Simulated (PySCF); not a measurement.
## Electronic structure of C₃H₈N₂ (SMILES C/C=N\NC) in real space

The calculation's input:

```
{"job": {"kind": "nmr", "xc": "PBE0", "basis": "pcSseg-1"}, "charge": 0, "multiplicity": 1}
C      1.889993    -0.626975     0.576622
C      1.315602     0.544579    -0.171320
N      0.100272     0.742167    -0.470565
N     -0.859495    -0.153105    -0.201692
C     -2.206993     0.357461    -0.215638
H      1.386182    -0.756856     1.537526
H      1.760310    -1.546701     0.003243
H      2.949613    -0.477355     0.759757
H      1.994408     1.312037    -0.511259
H     -0.671840    -0.864569     0.502547
H     -2.492843     0.841703     0.726542
H     -2.272242     1.089853    -1.017080
H     -2.897354    -0.461752    -0.415003
```

Launched as:

```sh
OMP_NUM_THREADS=1 python probes_run.py task.json out
```

Geometry: GFN2-xTB.

Theory: PBE0/pcSseg-1, SCF density, gas phase, non-relativistic in PySCF.

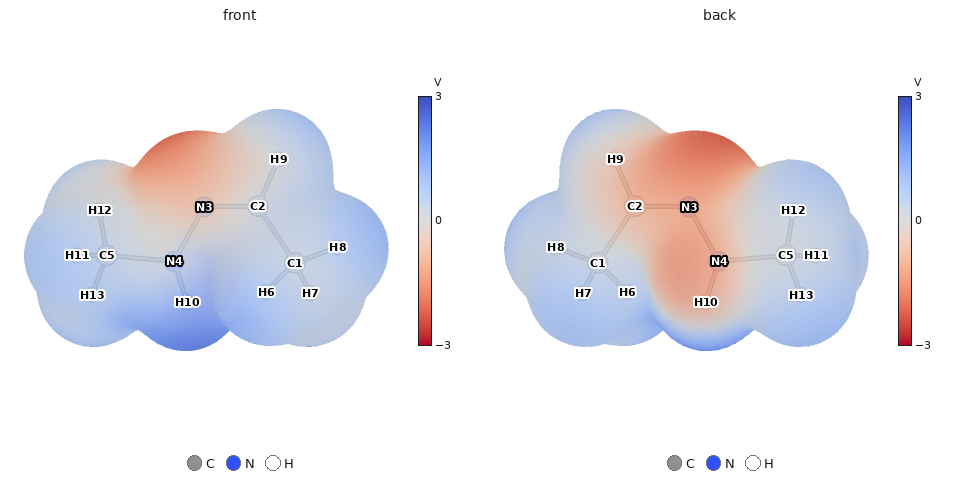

Figure 1. The molecular electrostatic potential painted on the density surface at 0.004 e/bohr³, seen from the front and from behind; the colour scale runs from red (negative) to blue (positive).

**Which sites attract a positive test charge, and which a negative one?**

A positive charge is drawn to the negative regions and a negative charge to the positive ones. The most negative region (about −2.1 V) lies over N3, the most positive (about +2.1 V) over H10. N3 is a likely acceptor of a hydrogen bond.

**What dipole moment does the calculation give?**

Its dipole moment is 2.00 D.

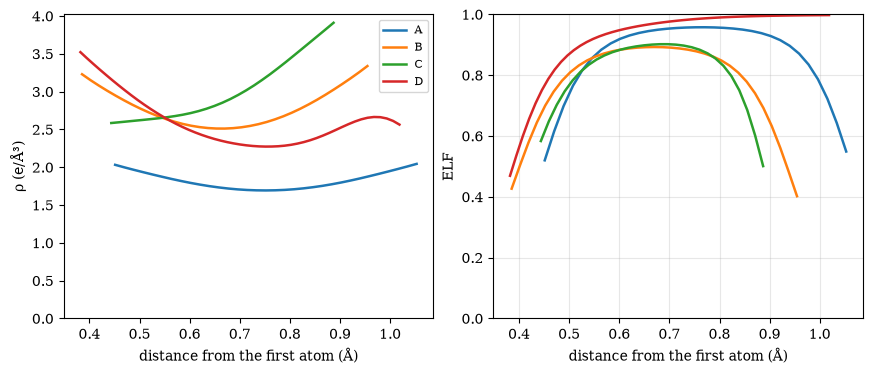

Figure 2. Total electron density and electron localisation function along straight lines between neighbouring atoms. The curves leave out the atomic cores.

**Which curve belongs to which contact (C–C, C–N, N–H and N–N)? The first atom named is at distance zero.**

Curve A: C–C (1.50 Å): the density is about 1.7 e/Å³ at the midpoint; the ELF peaks at about 0.95 between the atoms (a shared electron pair). Curve B: N–N (1.34 Å): ρ at the midpoint is about 2.5 e/Å³; the ELF peaks at about 0.90 between the atoms (a covalent bond). Curve C: C–N (1.27 Å): ρ is about 2.8 e/Å³ halfway; the ELF peaks at about 0.90 between the atoms; a multiple bond. Curve D: N–H (1.02 Å): the density is about 2.8 e/Å³ at the midpoint; the ELF climbs to about 1 towards the hydrogen, as it does in any bond to H: a covalent bond by its length.

Run time: the PBE0/pcSseg-1 NMR shielding run behind this (13 atoms in its input) took 37 s (wall time) on one thread (processor not recorded).
